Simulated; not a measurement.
Run report: Si, geometry relaxation

- system: Si (slab, 5 atoms in the cell)
- method: DFT, PBE, all-electron LAPW

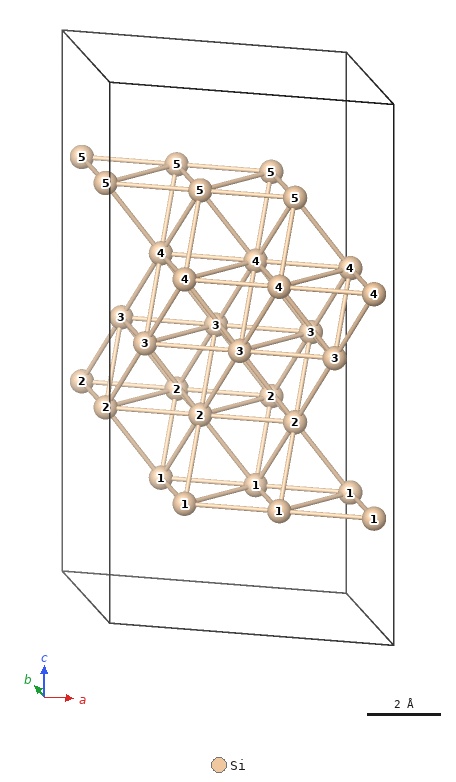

*The structure as given in the input (ball-and-stick view of the 3 × 2 repeat of the cell, with the vacuum cut short, seen slightly off an axis; atoms are numbered from 1 in the order of the input). An atom can appear more than once, as a periodic image.*

Near neighbours in the periodic cell (some may lie outside the picture): Si has 9 Si at 2.66 to 2.74 Å; Si has 12 Si at 2.66 to 2.74 Å.

### Input
```yaml
crystal:
  lattice:
    - [2.7375048443, 0.0, 0.0]
    - [-1.3687524222, 2.3707487382, 0.0]
    - [0.0, 0.0, 24.9407]
  atoms:
    - { symbol: Si, position: [0.8333333333, 0.1666666667, 0.3272826406] }
    - { symbol: Si, position: [0.1666666667, 0.8333333333, 0.4130049301] }
    - { symbol: Si, position: [0.5, 0.5, 0.5000001015] }
    - { symbol: Si, position: [0.8333333333, 0.1666666667, 0.5869949715] }
    - { symbol: Si, position: [0.1666666667, 0.8333333333, 0.6727173563] }
kpoints:
  mp_grid: { grid: [14, 14, 1], kspacing: 0.3 }
scf:
  occupations: { method: fermi_dirac, width: 0.05 }
  max_iter: 75
hamiltonian:
  xc: pbe
  pseudopotentials: { kind: all_electron, lapw: { basis_error: 0.001 } }
output:
  forces: true
  stress: true
  eigenvalues: true
relax:
  f_tol: 0.01
  max_steps: 12
efield:
  axis: 3
  amplitude: 0
  dipole_correction: true
```

Command:
```bash
dft run input.yaml --threads 2 --pin off --max-ram 4096MiB --backend cpu --events-out ev --progress --plain --runs-dir out
```

### What the program printed
```
Error: invalid value for `kpoints.mp_grid.kspacing`: mutually exclusive with `grid` — set one or the other
```

### What the run reported

```csv
quantity,value
outcome,refused by the program
hardware,"2 threads of Intel Xeon (Sapphire Rapids), 64 GiB of memory available, shared host"
```

The input was spoiled on purpose: a mesh with a zero or a mesh and a spacing (`kpoints.mp_grid.kspacing`). The program refused the input: “invalid value for `kpoints.mp_grid.kspacing`: mutually exclusive with `grid` — set one or the other”

The run behind this (5 atoms in its input) lasted 0.08 s of wall time on 2 threads of Intel Xeon Platinum 8488C (Sapphire Rapids). The machine was shared, and the program was a development build.
